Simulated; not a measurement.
# CH3GaOSi: what the fields show

```xyz
7

C    -0.6199   -0.5068   -0.8922
Ga    3.2740    1.4731    0.5213
O     1.7464    0.4700    0.6415
Si    0.3441   -0.3672    0.5036
H    -1.5390   -1.0990   -0.8525
H    -0.0152   -1.0221    1.7825
H    -0.3848   -0.0376   -1.8507
```

Geometry: B3LYP-D3(BJ)/def2-SVP.

Method: isolated molecule in a Gaussian basis; Kohn-Sham density functional theory, functional PBE0.

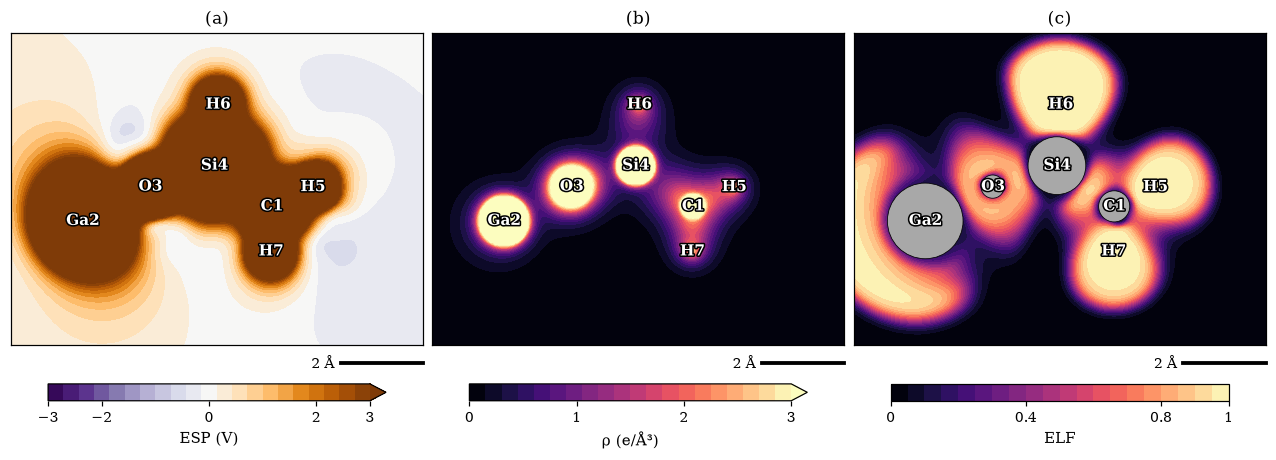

Figure 1. (a) molecular electrostatic potential; (b) total electron density; (c) ELF on the molecular plane. Grey discs cover the atomic cores in the ELF map.

Read the bonding off the picture.

- The plane passes through C, Ga, O, Si and H nuclei.
- Si–O (1.64 Å): the density is about 1.2 e/Å³ at the midpoint; the ELF peaks at about 0.85 between the atoms (a shared but strongly polarised pair).
- C–Si (1.70 Å): ρ at the midpoint is about 1.2 e/Å³; the ELF peaks at about 0.90 between the atoms: localised, covalent bonding.
- Ga–O (1.83 Å): the density is about 0.77 e/Å³ at the midpoint; the ELF peaks at about 0.85 in the valence shell of O, 0.5 Å from its nucleus, and is about 0.20 at the midpoint.
- C–H (1.09 Å): ρ at the midpoint is about 1.9 e/Å³; the ELF climbs to about 1 towards the hydrogen, as it does in any bond to H: a covalent bond by its length.
- Si–H (1.48 Å): ρ is about 0.82 e/Å³ halfway; the ELF climbs to about 1 towards the hydrogen.
- The ELF also peaks beside O3, away from the bonds: lone-pair regions.
- In this plane, outside the dense part of the molecule, the potential is most negative (−0.5 V) near O3.

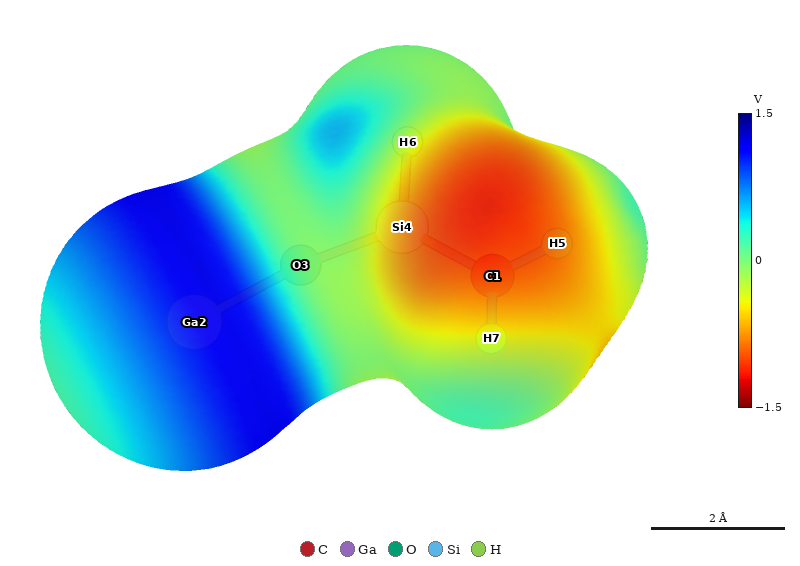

Figure 2. The electrostatic potential painted on the density surface at 0.001 e/bohr³, seen at a tilt; red is negative and blue positive.

Where is the surface potential most negative and most positive?

The most negative region (about −1.2 V) lies over the π face of C1, the most positive (about +1.2 V) over Ga2.

What dipole moment does the calculation give?

Its dipole moment is 2.87 D.

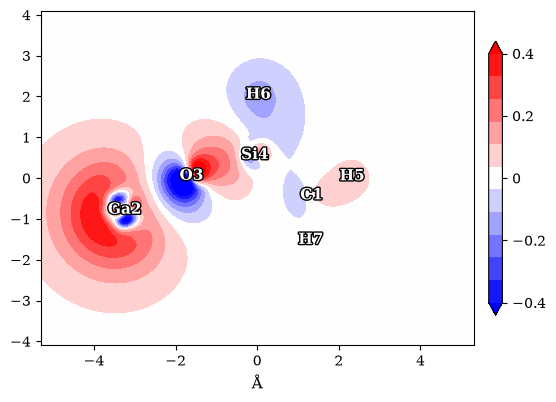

Figure 3. The HOMO−1 on the molecular plane (values in Å⁻³ᐟ²; the overall sign is arbitrary).

What is the character of this orbital?

It lies mainly on Ga2 (about 80 %) and O3 (about 15 %); it is symmetric in the molecular plane (an in-plane orbital: σ, lone-pair or in-plane π type). Its energy is −7.89 eV.

Run time: the run behind this (7 atoms in its input) took 7.8 s (wall time) on 2 threads of Arm Neoverse V1. Command: `dft run input.yaml --threads 2 --pin off --max-ram 4350MiB --events-out events.jsonl --progress --plain --runs-dir runs`. The host was shared with other jobs. The program was a development build.
